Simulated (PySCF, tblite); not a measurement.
# C₃H₁₀Ge₂Si: geometry, infrared bands and NMR shifts

Aim: predict the infrared bands and NMR shifts of C₃H₁₀Ge₂Si (`C#[C][Ge@H]([SiH3])[CH2][GeH3]`).

The runs use tblite 0.8.0 and PySCF 2.14.0, with density-fitted response routines of our own; the level of theory stands in each step. All values are computed, except where a source is named. Atoms count from 0, in the outputs and in this text.

### 1 The starting structure

16 atoms, charge 0, multiplicity 1; geometry from: force field or distance geometry start.

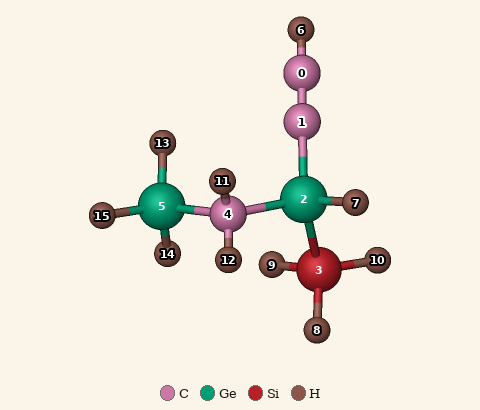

As it starts; carbon pink, germanium teal, silicon red, hydrogen brown, atoms numbered.

### 2 Geometry optimisation with GFN2-xTB

The job: settings as JSON, then the geometry in Å.

```
{"job": {"kind": "relax", "xc": "GFN2-xTB", "basis": "xTB"}, "charge": 0, "multiplicity": 1}
C     -0.199600     3.115600    -0.172500
C      0.183400     2.044200     0.180500
Ge     0.817400     0.338600     0.759600
Si     2.037600    -0.627800    -0.950400
C     -0.702000    -0.792600     1.242000
Ge    -1.915800    -0.967100    -0.282100
H     -0.556000     4.068800    -0.493300
H      1.724000     0.524400     2.002400
H      2.467300    -1.982900    -0.523000
H      1.204600    -0.734900    -2.147200
H      3.217800     0.189500    -1.227100
H     -1.248600    -0.338200     2.088700
H     -0.334800    -1.792600     1.538400
H     -2.383300     0.438200    -0.729100
H     -1.181800    -1.656500    -1.450800
H     -3.137800    -1.817600     0.152600
```

Launch:

```sh
$ OMP_NUM_THREADS=1 python probes_run.py task.json out
```

The driver reads the jobs from task.json and runs them one after another.

Standard output:

```text
step      E/eV     max force
  0    -462.56015    1.777
  1    -462.54551    3.915
  2    -462.62611    0.584
  3    -462.64970    0.515
  4    -462.67488    0.742
  5    -462.68540    0.377
  6    -462.69451    0.247
  7    -462.70169    0.378
  8    -462.70799    0.332
  9    -462.71309    0.235
 10    -462.71702    0.170
 11    -462.71968    0.178
 12    -462.72152    0.124
 13    -462.72292    0.102
 14    -462.72408    0.090
 15    -462.72500    0.095
 16    -462.72567    0.063
 17    -462.72625    0.073
 18    -462.72694    0.089
 19    -462.72776    0.098
 20    -462.72858    0.103
 21    -462.72931    0.102
 22    -462.72998    0.093
 23    -462.73064    0.082
 24    -462.73131    0.074
 25    -462.73194    0.079
 26    -462.73244    0.075
 27    -462.73286    0.051
 28    -462.73323    0.054
 29    -462.73360    0.057
 30    -462.73399    0.064
 31    -462.73440    0.069
 32    -462.73479    0.057
 33    -462.73519    0.067
 34    -462.73568    0.080
 35    -462.73624    0.082
 36    -462.73676    0.067
 37    -462.73707    0.043
 38    -462.73725    0.032
 39    -462.73742    0.033
 40    -462.73762    0.047
 41    -462.73781    0.043
 42    -462.73794    0.030
 43    -462.73802    0.028
 44    -462.73810    0.027
 45    -462.73822    0.041
 46    -462.73834    0.038
 47    -462.73841    0.019
 48    -462.73844    0.014
 49    -462.73847    0.019
 50    -462.73852    0.032
 51    -462.73860    0.038
 52    -462.73867    0.028
 53    -462.73870    0.010
```

Relaxation path: (not every step is listed) (the energy doesn't fall at every step)

| step | energy from step 0 (eV) | largest force (eV/Å) |
| --- | --- | --- |
| 0 | 0.0000 | 1.7775 |
| 1 | 0.0146 | 3.9155 |
| 2 | -0.0660 | 0.5837 |
| 3 | -0.0895 | 0.5150 |
| 4 | -0.1147 | 0.7416 |
| 5 | -0.1252 | 0.3767 |
| 6 | -0.1344 | 0.2469 |
| 7 | -0.1415 | 0.3780 |
| 8 | -0.1478 | 0.3316 |
| 12 | -0.1614 | 0.1241 |
| 16 | -0.1655 | 0.0632 |
| 20 | -0.1684 | 0.1031 |
| 24 | -0.1712 | 0.0745 |
| 28 | -0.1731 | 0.0544 |
| 32 | -0.1746 | 0.0569 |
| 36 | -0.1766 | 0.0668 |
| 40 | -0.1775 | 0.0472 |
| 44 | -0.1779 | 0.0274 |
| 48 | -0.1783 | 0.0138 |
| 49 | -0.1783 | 0.0188 |
| 50 | -0.1784 | 0.0320 |
| 51 | -0.1784 | 0.0381 |
| 52 | -0.1785 | 0.0276 |
| 53 | -0.1785 | 0.0100 |

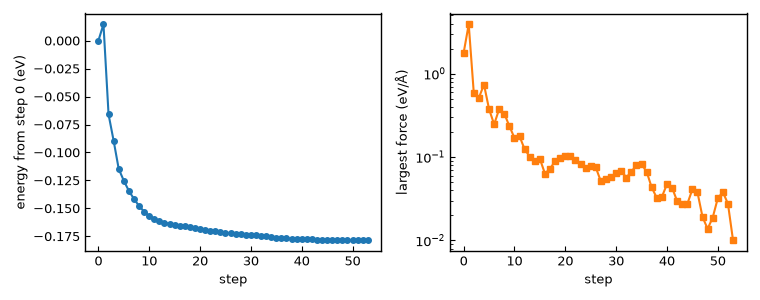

Energy and largest force along the relaxation.

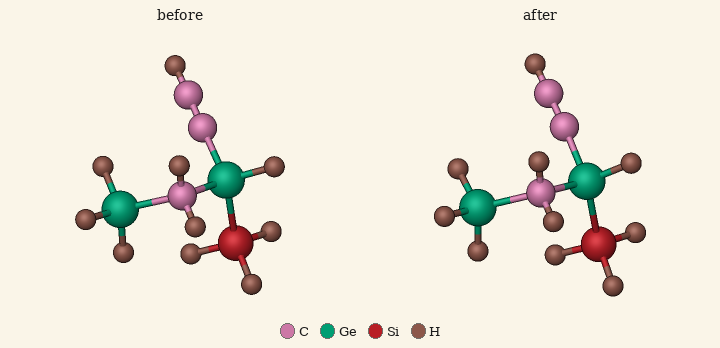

Before and after, at one scale.

Close pairs (by a distance rule), those that changed most:

| bond | before (Å) | after (Å) | change (Å) |
| --- | --- | --- | --- |
| Ge5–H13 | 1.547 | 1.493 | -0.054 |
| Ge5–H15 | 1.551 | 1.501 | -0.050 |
| Ge5–H14 | 1.543 | 1.497 | -0.045 |
| Ge2–C4 | 1.955 | 1.990 | +0.035 |
| Ge2–Si3 | 2.312 | 2.346 | +0.034 |
| Si3–H8 | 1.484 | 1.465 | -0.019 |
| Ge2–H7 | 1.550 | 1.530 | -0.019 |
| C4–H11 | 1.106 | 1.091 | -0.015 |

The final coordinates are the input of the step that follows.

### 3 Harmonic vibrations with GFN2-xTB

The job: settings as JSON, then the geometry in Å.

```
{"job": {"kind": "ir", "xc": "GFN2-xTB", "basis": "xTB"}, "charge": 0, "multiplicity": 1}
C     -0.209858     3.100599    -0.108233
C      0.226113     2.032737     0.234855
Ge     0.876068     0.302927     0.705687
Si     2.171687    -0.637985    -1.009208
C     -0.735196    -0.739930     1.231094
Ge    -1.996610    -0.986776    -0.245492
H     -0.587943     4.039516    -0.400472
H      1.626908     0.570873     2.011793
H      2.574129    -1.995107    -0.631641
H      1.400030    -0.703289    -2.250874
H      3.372559     0.166372    -1.232405
H     -1.243328    -0.228853     2.049845
H     -0.424543    -1.716081     1.606761
H     -2.494590     0.315893    -0.778600
H     -1.371543    -1.728426    -1.386376
H     -3.191481    -1.783524     0.191855
```

Standard output:

```text
mode    cm-1     km/mol
  1      15.6      0.12
  2      35.7      0.19
  3      64.0      0.03
  4      75.6      0.18
  5      93.1      0.21
  6     131.0      0.18
  7     136.0      0.95
  8     232.2     13.14
  9     271.2     27.11
 10     355.5      2.38
 11     440.5     17.79
 12     444.9     25.00
 13     460.6     17.47
 14     468.3     36.17
 15     503.0     16.84
 16     547.7     18.87
 17     623.3    325.48
 18     644.3     83.75
 19     666.9     16.28
 20     678.3     62.69
 21     689.0    507.01
 22     699.8    111.29
 23     774.4     28.14
 24     780.9    279.01
 25     783.9    190.48
 26     795.0    468.28
 27     863.0    109.09
 28     865.1    114.62
 29     986.4      2.04
 30    1075.6     35.33
 31    1420.0      0.73
 32    1791.3    575.36
 33    1959.1    232.51
 34    2039.9    523.72
 35    2075.4    385.83
 36    2179.0      7.68
 37    2239.6    220.62
 38    2254.9    275.30
 39    2263.2    372.63
 40    2942.0     43.11
 41    2951.9     22.37
 42    3338.0      0.82
```

The strongest bands and the atoms that carry them (share of the mass-weighted mode):

| cm⁻¹ | km/mol | atoms |
| --- | --- | --- |
| 623 | 325.5 | H7 35 %, C4 28 % |
| 689 | 507.0 | C4 20 %, H11 15 %, H6 15 %, H12 15 % |
| 781 | 279.0 | H8 32 %, H9 27 %, H10 23 % |
| 795 | 468.3 | H13 23 %, H14 21 %, H15 21 %, H9 13 % |
| 1791 | 575.4 | H7 99 % |
| 2040 | 523.7 | H14 56 %, H15 39 % |
| 2075 | 385.8 | H13 80 %, H14 14 % |
| 2263 | 372.6 | H10 85 %, H9 11 % |

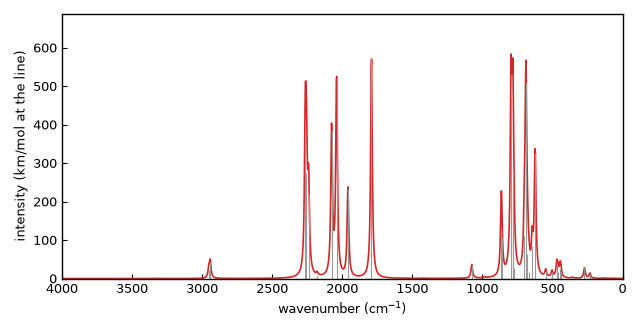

The infrared spectrum from these modes, unscaled. Lines are broadened to a width of 14 cm⁻¹ (Lorentzian).

### 4 Nuclear shieldings: PBE0/pcSseg-1

Same as in step 3 but for these lines:

```diff
@@ -1,2 +1,2 @@
-{"job": {"kind": "ir", "xc": "GFN2-xTB", "basis": "xTB"}, "charge": 0, "multiplicity": 1}
+{"job": {"kind": "nmr", "xc": "PBE0", "basis": "pcSseg-1"}, "charge": 0, "multiplicity": 1}
 C     -0.209858     3.100599    -0.108233
```

With the program's defaults for keys left out, this is: GIAO PBE0/pcSseg-1 NMR shielding, non-relativistic, gas phase.

Standard output:

```text
coarse grid: 61504 points
cycle   1  E = -4562.3736163811  dE = -1.038e+00  |g| = 1.253e+00  |ddm| = 3.928e+00
cycle   2  E = -4562.3227424746  dE =  5.087e-02  |g| = 1.274e+00  |ddm| = 1.397e+00
cycle   3  E = -4562.4918206529  dE = -1.691e-01  |g| = 1.318e-01  |ddm| = 8.629e-01
cycle   4  E = -4562.4940593326  dE = -2.239e-03  |g| = 6.823e-02  |ddm| = 1.474e-01
cycle   5  E = -4562.4951739666  dE = -1.115e-03  |g| = 1.786e-02  |ddm| = 6.356e-02
cycle   6  E = -4562.4952492600  dE = -7.529e-05  |g| = 5.682e-03  |ddm| = 1.677e-02
cycle   7  E = -4562.4952569143  dE = -7.654e-06  |g| = 9.784e-04  |ddm| = 5.185e-03
final grid: 125352 points
cycle   8  E = -4562.4952489686  dE =  1.857e-08  |g| = 1.168e-03  |ddm| = 3.081e-03
cycle   9  E = -4562.4952487696  dE =  1.991e-07  |g| = 1.577e-03  |ddm| = 2.752e-03
cycle  10  E = -4562.4952492565  dE = -4.870e-07  |g| = 2.211e-04  |ddm| = 1.401e-03
cycle  11  E = -4562.4952492695  dE = -1.294e-08  |g| = 6.382e-05  |ddm| = 2.368e-04
cycle  12  E = -4562.4952492704  dE = -9.031e-10  |g| = 1.012e-05  |ddm| = 4.945e-05
converged SCF energy = -4562.4952492704

GIAO shielding tensors (ppm)
atom      isotropic    diamagn.    paramagn.     s11        s22        s33       span
  0 C       81.382     260.977    -179.596     -2.763     -2.386    249.293    252.055
  1 C       98.316     270.345    -172.029     -2.407      4.525    292.828    295.235
  2 Ge    1523.130    2756.332   -1233.202   1460.097   1506.694   1602.599    142.501
  3 Si     459.915     879.402    -419.486    451.059    459.036    469.651     18.592
  4 C      193.939     254.577     -60.638    182.663    198.936    200.217     17.554
  5 Ge    1567.135    2755.975   -1188.840   1502.064   1511.005   1688.334    186.270
  6 H       29.810      34.067      -4.256     24.189     24.579     40.662     16.473
  7 H       26.754      28.040      -1.286     20.272     21.132     38.858     18.586
  8 H       28.231      28.042       0.189     24.190     25.999     34.505     10.314
  9 H       27.904      28.323      -0.419     23.650     27.071     32.992      9.341
 10 H       28.108      27.558       0.550     23.995     25.587     34.741     10.745
 11 H       31.204      30.871       0.334     24.971     28.679     39.963     14.991
 12 H       31.674      31.254       0.420     25.462     28.886     40.676     15.214
 13 H       27.930      30.399      -2.469     20.393     24.602     38.795     18.402
 14 H       28.224      30.039      -1.816     20.684     24.748     39.239     18.555
 15 H       27.975      28.855      -0.879     20.895     22.089     40.942     20.047
```

It took 96 s on 1 thread of Arm Neoverse N1, shared host; peak memory 1 GiB.

Shifts follow as δ = σ(reference) − σ, with reference shieldings (ppm) from runs at the same level and on the same kind of geometry: ¹H TMS 31.72, ¹³C TMS 186.9, ²⁹Si TMS 349.2, ⁷³Ge GeMe4 1331. The references are single molecules in the gas phase. Atoms listed in one row are averaged.

| atoms | environment | σ (ppm) | δ (ppm) |
| --- | --- | --- | --- |
| C0 | terminal alkyne carbon | 81.4 | 105.5 |
| C1 | alkyne carbon | 98.3 | 88.6 |
| C4 | sp3 CH2 bonded to 2 Ge | 193.9 | -7.0 |
| H7 | hydrogen on a germanium bonded to 2 C, Si | 26.75 | 4.96 |
| H13, H14, H15 | hydrogen on a germanium bonded to C | 28.04 | 3.67 |
| H8, H9, H10 | hydrogen on a silicon bonded to Ge | 28.08 | 3.64 |
| H6 | hydrogen on a terminal alkyne carbon | 29.81 | 1.91 |
| H11 | hydrogen on an sp3 CH2 bonded to 2 Ge | 31.20 | 0.51 |
| H12 | hydrogen on an sp3 CH2 bonded to 2 Ge | 31.67 | 0.04 |
| Ge2 | germanium bonded to 2 C, Si, H | 1523 | -192 |
| Ge5 | germanium bonded to C, 3 H | 1567 | -236 |
| Si3 | silicon bonded to Ge, 3 H | 459.9 | -110.8 |

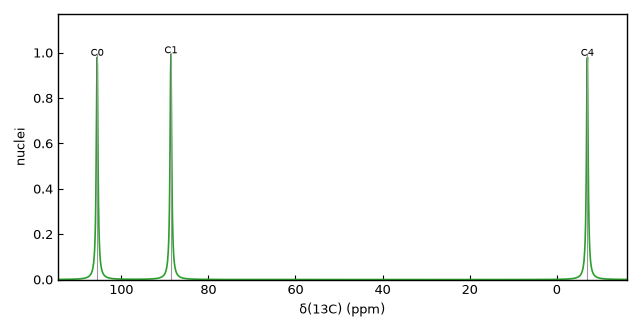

¹³C lines at the computed shifts, without couplings. Lines are broadened to a width of 0.45 ppm (Lorentzian).

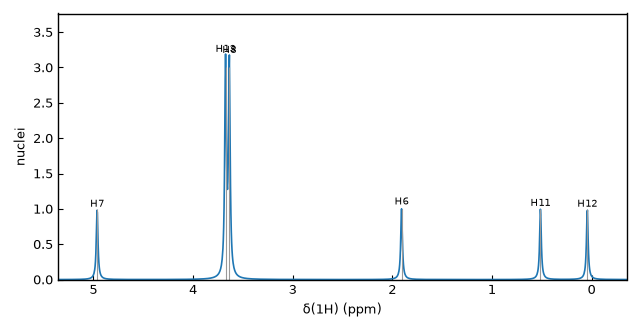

¹H lines at the computed shifts, without couplings. Lines are broadened to a width of 0.02 ppm (Lorentzian).

Charges from the same density, by scheme (e):

| atoms | Mulliken | IAO | Hirshfeld | ESP fit |
| --- | --- | --- | --- | --- |
| C0 | -0.33 | -0.21 | -0.10 | -0.36 |
| C1 | -0.13 | -0.29 | -0.16 | -0.12 |
| Ge2 | 0.32 | 0.53 | 0.29 | 0.30 |
| Si3 | 0.41 | 0.31 | 0.23 | 0.19 |
| C4 | -0.73 | -0.73 | -0.23 | -0.39 |
| Ge5 | 0.25 | 0.48 | 0.29 | 0.34 |

Hirshfeld charges:

C0 -0.10; C1 -0.16; Ge2 0.29; Si3 0.23; C4 -0.23; Ge5 0.29; H6 0.09; H7 -0.07; H8 -0.07; H9 -0.07; H10 -0.07; H11 0.04; H12 0.04; H13 -0.07; H14 -0.08; H15 -0.08

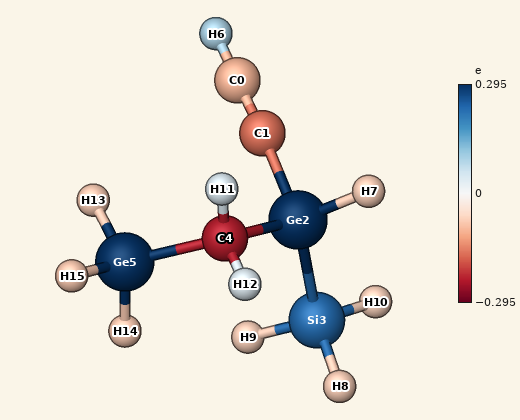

Hirshfeld charges, as colours on the atoms.

Mayer bond orders: C0–C1 2.70, C1–Ge2 0.76, Ge2–Si3 0.90, Ge2–C4 0.95, C4–Ge5 0.92.

The fields below are evaluated on a grid from the run's orbitals.

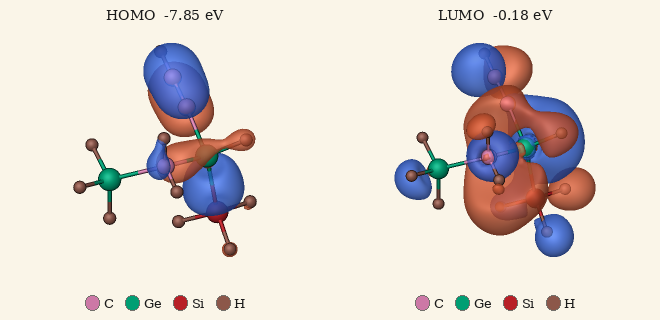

Frontier orbitals at PBE0/pcSseg-1; each surface holds 70 % of the orbital's density, blue and red mark the sign.

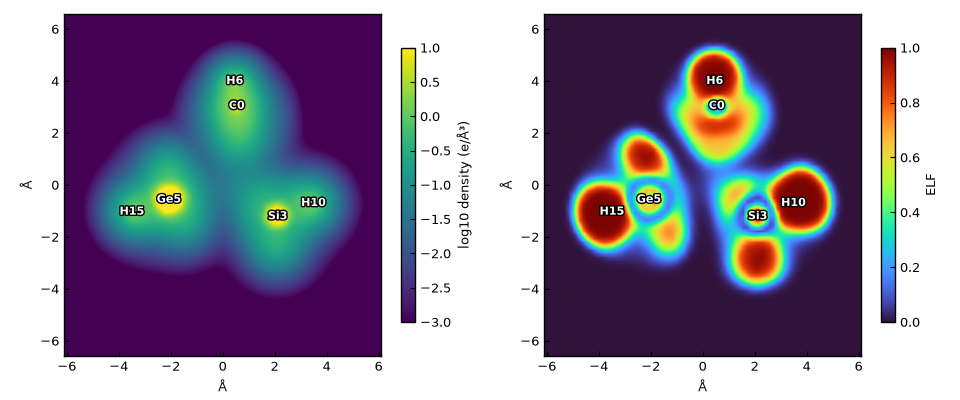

Density (left) and ELF (right) in a plane through or near 6 of the atoms.

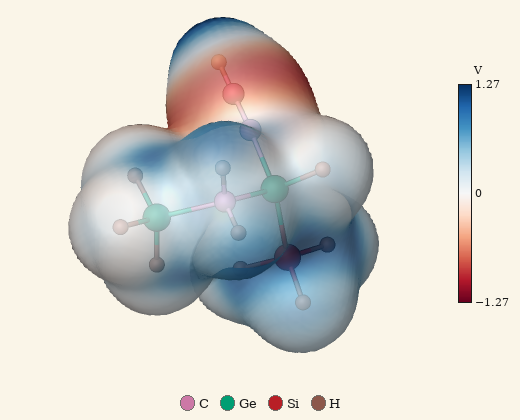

The potential that a unit positive charge feels on the 0.002 e/bohr³ surface, from -0.86 V near C1 to 1.27 V near H6.

### 5 Outcome

```
                                                              quantity                                   value
                             strongest single infrared mode (GFN2-xTB)                   1791 cm⁻¹, 575 km/mol
                                          zero-point energy (GFN2-xTB)                           61.0 kcal/mol
                                ¹³C shifts against TMS (PBE0/pcSseg-1)                   105.5, 88.6, -7.0 ppm
¹H shifts against TMS (PBE0/pcSseg-1, means over atoms taken as alike)  4.96, 3.67, 3.64, 1.91, 0.51, 0.04 ppm
                             ⁷³Ge shifts against GeMe4 (PBE0/pcSseg-1)                          -192, -236 ppm
                               ²⁹Si shifts against TMS (PBE0/pcSseg-1)                              -110.8 ppm
                                 surface potential, least and greatest                      -0.86 V and 1.27 V
```

In words: Over 53 steps the energy fell by 0.179 eV; of the close pairs, Ge5–H13 changed most, 1.547 to 1.493 Å. No mode is imaginary among the 42: a minimum at this level. The strongest single mode, at 1791 cm⁻¹, moves mainly H7. Unscaled tight-binding wavenumbers are off by several per cent, some by more. Its intensities can rank the bands wrongly. At PBE0/pcSseg-1: The largest span, 295 ppm, is at C1, where the paramagnetic term is -172 ppm. Spin-orbit coupling is left out, which matters for shieldings and couplings at and beside the heavy atoms.
